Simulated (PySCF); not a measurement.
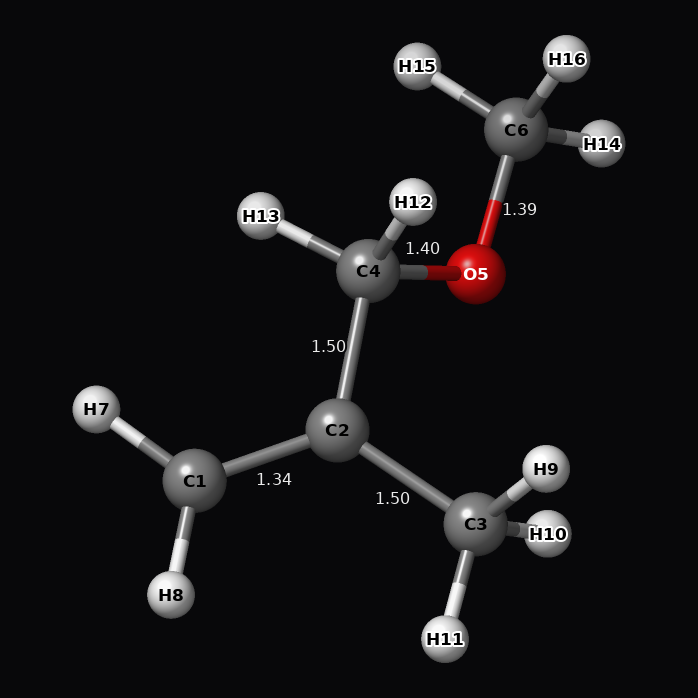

Bond lengths are marked in Å; every bond is drawn as one stick. The geometry was computed by an optimisation with PBE0-D3(BJ)/def2-SVP. No frequency run is at hand to confirm it as a minimum.

Question: Which of the marked bonds are single, double, triple or aromatic?

Answer: C1–C2 double; C2–C3 single; C2–C4 single; C4–O5 single; O5–C6 single.

Question: Write the SMILES.

Answer: C=C(C)COC

Time and hardware: the PBE0-D3(BJ)/def2-SVP geometry optimisation behind this (16 atoms in its input) took 50 s (wall time) on one thread (processor not recorded).
